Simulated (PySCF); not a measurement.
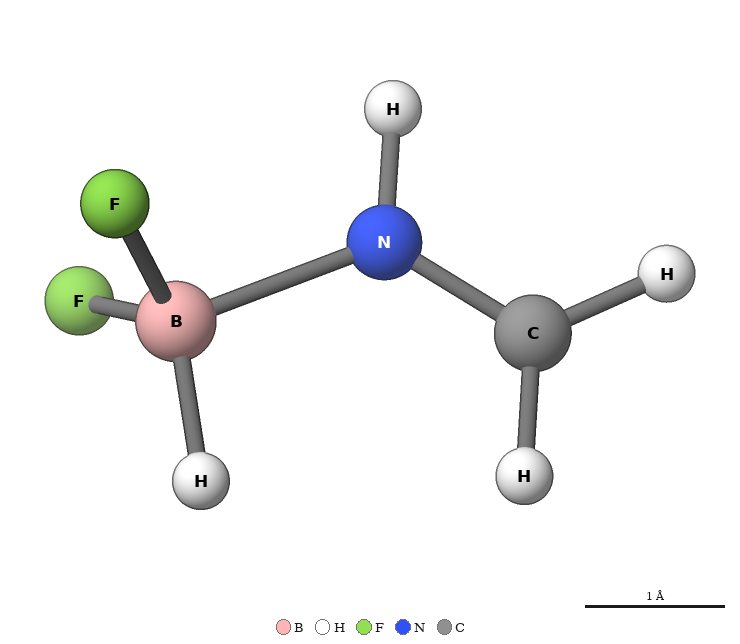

A ball-and-stick model of a molecule. Every bond is drawn as one stick, whatever its order.

The computed structure is the end point of a PBE0-D4/def2-TZVP optimisation. No frequency run is at hand to confirm it as a minimum.

Describe the molecule.

It has 9 atoms: 1 carbon, 4 hydrogen, 1 boron, 2 fluorine and 1 nitrogen (CH4BF2N). This geometry has Cs symmetry. Coordination: 1 B tetrahedral; 1 N trigonal planar; 1 C trigonal planar.

Time and hardware: the PBE0-D4/def2-TZVP run behind this (9 atoms in its input) took 8 min (wall time) on 4 threads of Arm Neoverse V2. The host was shared with other jobs, which can slow a run.
